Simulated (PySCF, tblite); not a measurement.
# C₅H₉AsBN: geometry, infrared bands and NMR shifts

Aim: predict the infrared bands and NMR shifts of C₅H₉AsBN (`CC#C[C@@H]1C[AsH]BN1`).

The runs use tblite 0.8.0 and PySCF 2.14.0, with density-fitted response routines of our own; the level of theory stands in each step. All values are computed, except where a source is named. Atoms are numbered from 0 throughout.

**1. The molecule as given**

17 atoms, charge 0, multiplicity 1; geometry from: force field or distance geometry start.

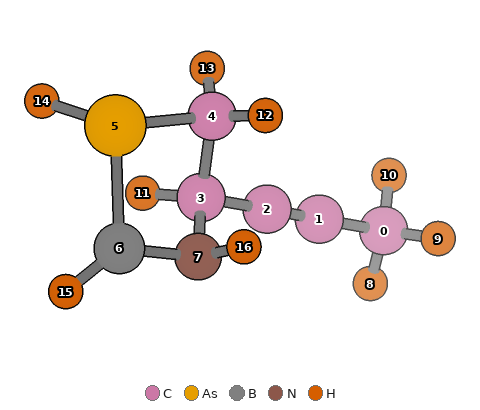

As it starts; carbon pink, arsenic amber, boron grey, nitrogen brown, hydrogen orange, atoms numbered; sticks join atoms by distance.

**2. Relaxing the molecule with GFN2-xTB**

The job: settings as JSON, then the geometry in Å.

```
{"job": {"kind": "relax", "xc": "GFN2-xTB", "basis": "xTB"}, "charge": 0, "multiplicity": 1}
C      3.547800    -0.382300    -0.557300
C      2.093700    -0.164700    -0.389700
C      0.919700     0.018100    -0.242200
C     -0.521200     0.281600    -0.079200
C     -0.941900    -0.123600     1.360200
As    -2.879200     0.348100     1.139100
B     -2.762600     0.079300    -0.912600
N     -1.321700    -0.455000    -0.981100
H      3.898100     0.078700    -1.520800
H      3.698100    -1.463800    -0.543100
H      4.063900     0.056500     0.320400
H     -0.777200     1.352400    -0.151900
H     -0.844200    -1.202000     1.520900
H     -0.438000     0.511900     2.084000
H     -2.980400     1.924800     1.338600
H     -3.392800     0.624200    -1.721300
H     -1.369100    -1.472300    -0.674000
```

Launch:

```bash
> OMP_NUM_THREADS=1 python probes_run.py task.json out
```

One launch serves the whole session: the jobs run in the order shown.

Output:

```text
step      E/eV     max force
  0    -590.37236    3.229
  1    -590.72043    2.543
  2    -590.76082    6.854
  3    -591.03705    1.245
  4    -591.12274    1.184
  5    -591.21336    0.845
  6    -591.24230    0.608
  7    -591.29387    0.933
  8    -591.33308    1.148
  9    -591.37804    0.694
 10    -591.42242    0.608
 11    -591.48451    1.059
 12    -591.56366    1.898
 13    -591.67502    2.083
 14    -591.80247    1.747
 15    -591.74727    4.239
 16    -591.93815    2.141
 17    -592.03722    1.561
 18    -592.12258    0.907
 19    -592.20126    0.516
 20    -592.26101    0.585
 21    -592.29375    0.419
 22    -592.32030    0.445
 23    -592.34788    0.377
 24    -592.36658    0.444
 25    -592.38347    0.319
 26    -592.39683    0.285
 27    -592.40758    0.287
 28    -592.41478    0.261
 29    -592.42348    0.287
 30    -592.43261    0.317
 31    -592.44121    0.267
 32    -592.44741    0.179
 33    -592.45212    0.169
 34    -592.45680    0.217
 35    -592.46217    0.233
 36    -592.46712    0.194
 37    -592.47118    0.150
 38    -592.47437    0.161
 39    -592.47692    0.135
 40    -592.47907    0.131
 41    -592.48120    0.143
 42    -592.48414    0.187
 43    -592.48837    0.233
 44    -592.49333    0.185
 45    -592.49797    0.150
 46    -592.50216    0.153
 47    -592.50599    0.190
 48    -592.51005    0.177
 49    -592.51349    0.129
 50    -592.51592    0.133
 51    -592.51814    0.135
 52    -592.52047    0.120
 53    -592.52238    0.095
 54    -592.52389    0.124
 55    -592.52522    0.120
 56    -592.52663    0.094
 57    -592.52815    0.096
 58    -592.52962    0.135
 59    -592.53093    0.139
 60    -592.53217    0.107
 61    -592.53347    0.090
 62    -592.53502    0.120
 63    -592.53681    0.136
 64    -592.53870    0.117
 65    -592.54040    0.104
 66    -592.54236    0.122
 67    -592.54453    0.130
 68    -592.54674    0.113
 69    -592.54822    0.108
 70    -592.54938    0.098
 71    -592.55019    0.074
 72    -592.55075    0.050
 73    -592.55109    0.056
 74    -592.55137    0.050
 75    -592.55163    0.045
 76    -592.55192    0.048
 77    -592.55219    0.049
 78    -592.55238    0.038
 79    -592.55253    0.034
 80    -592.55267    0.027
 81    -592.55281    0.034
 82    -592.55293    0.033
 83    -592.55300    0.025
 84    -592.55307    0.017
 85    -592.55313    0.013
 86    -592.55317    0.009
```

Along the way: (not every step is listed)

```tsv
step	energy from step 0 (eV)	largest force (eV/Å)
0	0.0000	3.2288
1	-0.3481	2.5427
2	-0.3885	6.8536
3	-0.6647	1.2445
4	-0.7504	1.1835
5	-0.8410	0.8446
6	-0.8699	0.6076
7	-0.9215	0.9326
8	-0.9607	1.1483
15	-1.3749	4.2393
22	-1.9479	0.4454
29	-2.0511	0.2874
36	-2.0948	0.1941
43	-2.1160	0.2331
50	-2.1436	0.1329
57	-2.1558	0.0960
64	-2.1663	0.1169
71	-2.1778	0.0738
78	-2.1800	0.0381
81	-2.1805	0.0340
82	-2.1806	0.0333
83	-2.1806	0.0246
84	-2.1807	0.0168
85	-2.1808	0.0130
86	-2.1808	0.0088
```

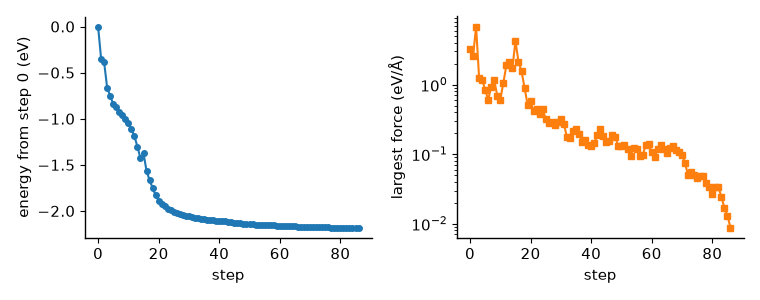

Energy and force, step by step.

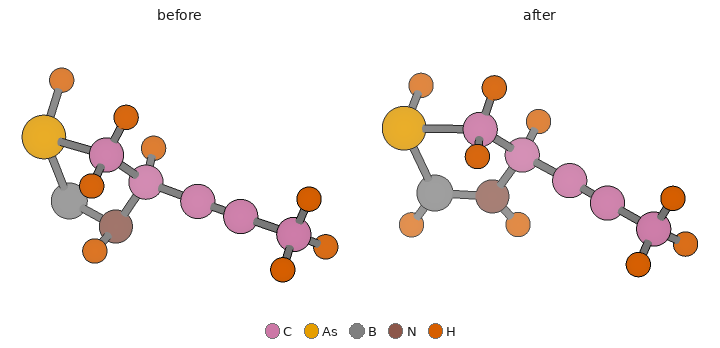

Before and after, at one scale.

Close pairs (by a distance rule), those that changed most:

```tsv
bond	before (Å)	after (Å)	change (Å)
B6–N7	1.538	1.374	-0.164
As5–H14	1.592	1.524	-0.068
N7–H16	1.064	1.010	-0.054
C3–N7	1.413	1.461	+0.048
As5–B6	2.073	2.035	-0.037
C0–H8	1.124	1.090	-0.034
C0–C1	1.480	1.446	-0.033
C3–C4	1.553	1.531	-0.022
```

The next job starts from the end point, and lists it.

**3. Harmonic vibrations with GFN2-xTB**

The job: settings as JSON, then the geometry in Å.

```
{"job": {"kind": "ir", "xc": "GFN2-xTB", "basis": "xTB"}, "charge": 0, "multiplicity": 1}
C      3.388004    -0.674446    -0.537323
C      2.029299    -0.217381    -0.344822
C      0.911634     0.182272    -0.174759
C     -0.461173     0.608383     0.039913
C     -0.962384     0.189569     1.425005
As    -2.950359     0.013173     1.351210
B     -2.643748    -0.310902    -0.634513
N     -1.354624     0.032240    -0.962847
H      3.778830    -0.304245    -1.485119
H      3.419132    -1.764056    -0.542990
H      4.018498    -0.307837     0.272559
H     -0.502629     1.709090    -0.048348
H     -0.554958    -0.796755     1.671879
H     -0.619361     0.888438     2.189902
H     -3.180688     1.500753     1.113211
H     -3.373701    -0.716847    -1.456402
H     -0.948767    -0.019417    -1.886468
```

Output:

```text
mode    cm-1     km/mol
  1      24.5      0.02
  2      54.3      0.58
  3      81.1      0.13
  4     155.7      2.73
  5     247.3      1.33
  6     259.0      2.75
  7     279.9      1.09
  8     309.7      2.93
  9     394.5      2.35
 10     462.4      2.61
 11     495.0      7.70
 12     550.7      3.12
 13     590.7     42.89
 14     629.0     10.90
 15     673.6      4.87
 16     684.0     77.58
 17     771.2     80.47
 18     784.5      6.94
 19     863.1     43.69
 20     915.1     16.31
 21     978.3     19.11
 22    1023.8     12.55
 23    1027.2      8.32
 24    1090.3     55.74
 25    1112.5      5.35
 26    1185.7     10.83
 27    1197.4     29.91
 28    1238.5     37.24
 29    1264.9     20.87
 30    1307.6      4.09
 31    1391.5      2.05
 32    1429.7     86.37
 33    1456.5      3.33
 34    1457.4      5.69
 35    1457.5      4.95
 36    1768.4    885.52
 37    2407.5     12.01
 38    2614.6    231.53
 39    2798.3     69.89
 40    2923.5     54.58
 41    2964.7     41.75
 42    2999.5     26.20
 43    3001.3     24.41
 44    3009.0     31.66
 45    3421.4      8.56
```

Which atoms move in the most intense modes:

```tsv
cm⁻¹	km/mol	atoms
684	77.6	H14 49 %, H16 34 %
771	80.5	H15 47 %, B6 22 %, H16 13 %, H14 13 %
1090	55.7	C3 35 %, N7 18 %, C4 17 %, H15 11 %
1430	86.4	N7 47 %, B6 33 %
1768	885.5	H14 99 %
2615	231.5	H15 92 %
2798	69.9	H11 93 %
2924	54.6	H12 90 %
```

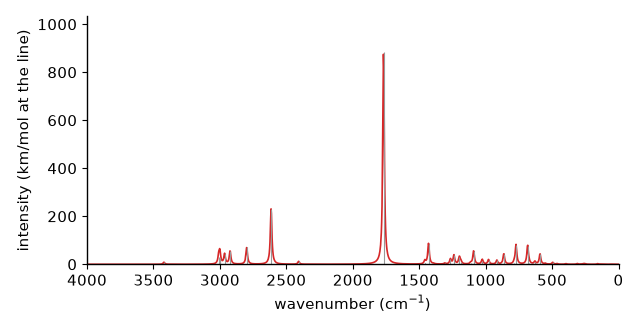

The infrared spectrum from these modes, unscaled. Lines are broadened to a width of 14 cm⁻¹ (Lorentzian).

**4. Nuclear shieldings: PBE0/pcSseg-1**

Settings changed since step 3:

```diff
@@ -1,2 +1,2 @@
-{"job": {"kind": "ir", "xc": "GFN2-xTB", "basis": "xTB"}, "charge": 0, "multiplicity": 1}
+{"job": {"kind": "nmr", "xc": "PBE0", "basis": "pcSseg-1"}, "charge": 0, "multiplicity": 1}
 C      3.388004    -0.674446    -0.537323
```

Level: GIAO PBE0/pcSseg-1 NMR shielding, non-relativistic, gas phase.

Output:

```text
coarse grid: 65784 points
cycle   1  E = -2510.4617144616  dE =  2.553e-01  |g| = 7.821e-01  |ddm| = 4.336e+00
cycle   2  E = -2510.4681751776  dE = -6.461e-03  |g| = 6.141e-01  |ddm| = 1.095e+00
cycle   3  E = -2510.5182071239  dE = -5.003e-02  |g| = 1.368e-01  |ddm| = 6.242e-01
cycle   4  E = -2510.5218944408  dE = -3.687e-03  |g| = 4.902e-02  |ddm| = 1.812e-01
cycle   5  E = -2510.5224503071  dE = -5.559e-04  |g| = 1.171e-02  |ddm| = 5.105e-02
cycle   6  E = -2510.5224783041  dE = -2.800e-05  |g| = 5.121e-03  |ddm| = 1.422e-02
cycle   7  E = -2510.5224840217  dE = -5.718e-06  |g| = 1.532e-03  |ddm| = 5.018e-03
final grid: 139664 points
cycle   8  E = -2510.5224785066  dE =  1.803e-06  |g| = 3.160e-03  |ddm| = 5.991e-03
cycle   9  E = -2510.5224689256  dE =  9.581e-06  |g| = 7.004e-03  |ddm| = 7.939e-03
cycle  10  E = -2510.5224809395  dE = -1.201e-05  |g| = 3.764e-04  |ddm| = 5.421e-03
cycle  11  E = -2510.5224809713  dE = -3.175e-08  |g| = 4.299e-05  |ddm| = 3.833e-04
cycle  12  E = -2510.5224809717  dE = -4.161e-10  |g| = 1.528e-05  |ddm| = 6.906e-05
converged SCF energy = -2510.5224809717

GIAO shielding tensors (ppm)
atom      isotropic    diamagn.    paramagn.     s11        s22        s33       span
  0 C      182.247     253.976     -71.729    174.838    175.049    196.854     22.017
  1 C       99.730     268.050    -168.320     19.273     28.339    251.577    232.305
  2 C       99.253     260.065    -160.812      2.600     13.624    281.536    278.936
  3 C      129.236     248.675    -119.440     96.672    137.891    153.145     56.472
  4 C      154.251     248.239     -93.988    127.272    154.371    181.110     53.838
  5 As    1667.479    2877.926   -1210.448   1472.433   1664.114   1865.890    393.456
  6 B       54.185     195.090    -140.905     15.591     37.077    109.887     94.296
  7 N       93.040     321.094    -228.054     -7.613    142.182    144.552    152.165
  8 H       29.683      28.192       1.491     24.372     27.830     36.847     12.475
  9 H       29.678      29.724      -0.046     24.345     28.192     36.497     12.152
 10 H       29.639      28.431       1.208     24.334     27.993     36.591     12.256
 11 H       27.253      30.533      -3.280     23.673     25.892     32.193      8.520
 12 H       30.149      30.895      -0.746     23.510     29.900     37.037     13.527
 13 H       29.425      30.361      -0.936     24.079     28.479     35.716     11.637
 14 H       28.916      29.608      -0.691     22.162     24.861     39.726     17.563
 15 H       25.943      29.449      -3.506     24.951     25.182     27.697      2.746
 16 H       26.124      32.373      -6.248     20.381     25.896     32.096     11.715
```

Run time: 30 s. Hardware: 1 thread of Arm Neoverse V2, shared host; peak memory 0.93 GiB.

Shifts follow as δ = σ(reference) − σ, with reference shieldings (ppm) from runs at the same level and on the same kind of geometry: ¹H TMS 31.72, ¹³C TMS 186.9, ¹⁵N NH3 267.7, ¹¹B BF3·OEt2 100.1, ⁷⁵As AsH3 1989. The references are single molecules in the gas phase, so shifts against H2O, NH3, PH3, H3PO4 or CFCl3 are not on the usual liquid scales and can be off by tens of ppm. Shifts against hydride references such as AlH4− lie on their own scale. Atoms listed in one row are averaged.

```tsv
atoms	environment	σ (ppm)	δ (ppm)
C2	alkyne carbon	99.3	87.7
C1	alkyne carbon	99.7	87.2
C3	propargylic sp3 CH bonded to N	129.2	57.7
C4	sp3 CH2 bonded to As	154.3	32.7
C0	propargylic methyl carbon	182.2	4.7
H15	hydrogen on a boron bonded to As, N, in a 5-membered ring	25.94	5.77
H16	hydrogen on a nitrogen bonded to C, B, in a 5-membered ring	26.12	5.59
H11	hydrogen on a propargylic sp3 CH bonded to N	27.25	4.46
H14	hydrogen on an arsenic bonded to C, B, in a 5-membered ring	28.92	2.80
H13	hydrogen on an sp3 CH2 bonded to As	29.42	2.29
H8, H9, H10	hydrogen on a propargylic methyl carbon	29.67	2.05
H12	hydrogen on an sp3 CH2 bonded to As	30.15	1.57
As5	arsenic bonded to C, B, H, in a 5-membered ring	1667	321
B6	boron bonded to As, N, H, in a 5-membered ring	54.2	45.9
N7	nitrogen bonded to C, B, H, in a 5-membered ring	93.0	174.7
```

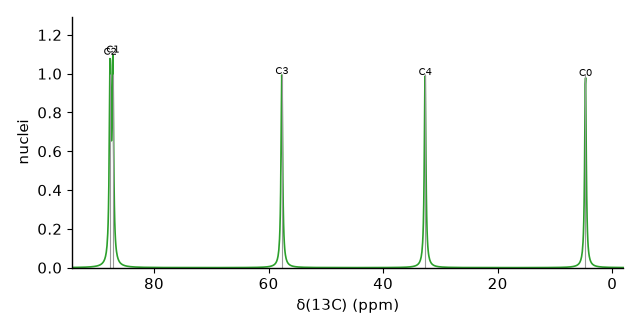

¹³C lines at the computed shifts, without couplings. Lines are broadened to a width of 0.33 ppm (Lorentzian).

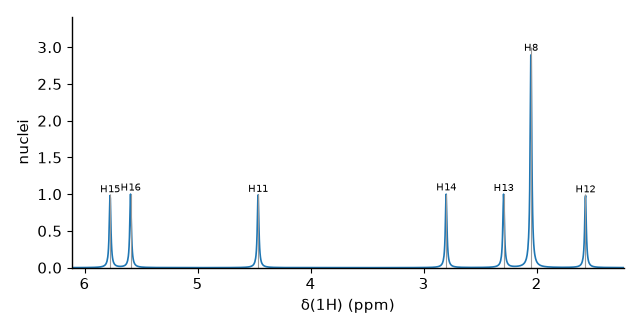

¹H lines at the computed shifts, without couplings. Lines are broadened to a width of 0.02 ppm (Lorentzian).

The run also stored atomic charges by several schemes (e):

```tsv
atoms	Mulliken	IAO	Hirshfeld	ESP fit
C0	-0.19	-0.44	-0.10	-0.55
C1	-0.30	-0.04	-0.05	0.26
C2	0.06	-0.09	-0.07	-0.62
C3	-0.06	-0.01	0.03	0.71
C4	-0.31	-0.42	-0.12	-0.14
As5	-0.18	0.20	0.07	-0.28
B6	0.28	-0.08	0.06	0.40
N7	-0.46	-0.35	-0.16	-0.74
```

IAO charges:

C0 -0.44; C1 -0.04; C2 -0.09; C3 -0.01; C4 -0.42; As5 0.20; B6 -0.08; N7 -0.35; H8 0.17; H9 0.17; H10 0.17; H11 0.15; H12 0.15; H13 0.15; H14 -0.04; H15 0.02; H16 0.28

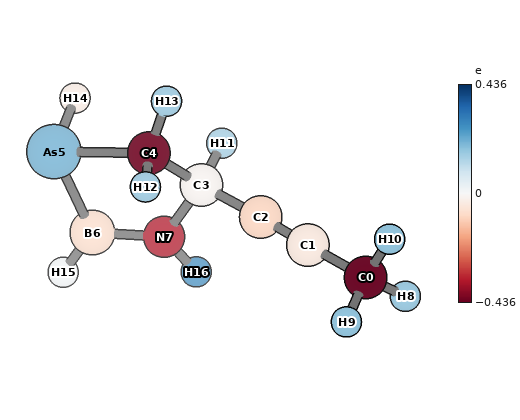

IAO charges, as colours on the atoms.

Mayer bond orders: C0–C1 1.23, C1–C2 2.53, C2–C3 1.06, C3–C4 1.01, C4–As5 1.02, As5–B6 0.92, B6–N7 1.37, N7–C3 0.95.

Ring of atoms C3, C4, As5, B6, N7: NICS(0) -5.0, NICS(1) -4.0, NICS(1)zz -2.2 ppm (means of both faces).

**5. Summary of results**

```
                                                              quantity                                         value
                             strongest single infrared mode (GFN2-xTB)                         1768 cm⁻¹, 886 km/mol
                                          zero-point energy (GFN2-xTB)                                 79.7 kcal/mol
                                ¹³C shifts against TMS (PBE0/pcSseg-1)               87.7, 87.2, 57.7, 32.7, 4.7 ppm
¹H shifts against TMS (PBE0/pcSseg-1, means over atoms taken as alike)  5.77, 5.59, 4.46, 2.80, 2.29, 2.05, 1.57 ppm
                              ⁷⁵As shifts against AsH3 (PBE0/pcSseg-1)                                       321 ppm
                           ¹¹B shifts against BF3·OEt2 (PBE0/pcSseg-1)                                      45.9 ppm
                                ¹⁵N shifts against NH3 (PBE0/pcSseg-1)                                     174.7 ppm
```

Relaxing lowered the energy by 2.181 eV in 86 steps; the close pair that moved most is B6–N7, from 1.538 to 1.374 Å. All 45 modes are real, so the xTB geometry is a minimum. The strongest single mode, at 1768 cm⁻¹, moves mainly H14. Unscaled tight-binding wavenumbers are off by several per cent, some by more. Its intensities can rank the bands wrongly. At PBE0/pcSseg-1: The largest span, 393 ppm, is at As5, where the paramagnetic term is -1210 ppm. Spin-orbit coupling is left out, which matters for shieldings and couplings at and beside the heavy atoms.
